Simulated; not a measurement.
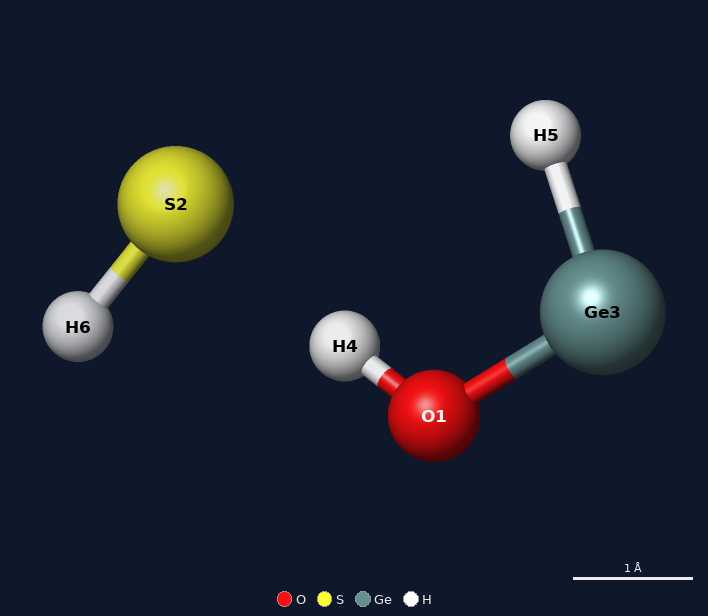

Charge −1, singlet. The geometry was computed by an optimisation with PBE0-D4/def2-TZVPD. No frequency run is at hand to confirm it as a minimum.

Give these bond angles: Ge3–O1–H4, O1–Ge3–H5.

| angle | degrees |
| --- | --- |
| Ge3–O1–H4 | 114.3 |
| O1–Ge3–H5 | 99.2 |

Timing: the PBE0-D4/def2-TZVPD run behind this (6 atoms in its input) took 29 s of wall time on 2 threads of Arm Neoverse V2. The host was shared, so the time is rough. The program was a development build.
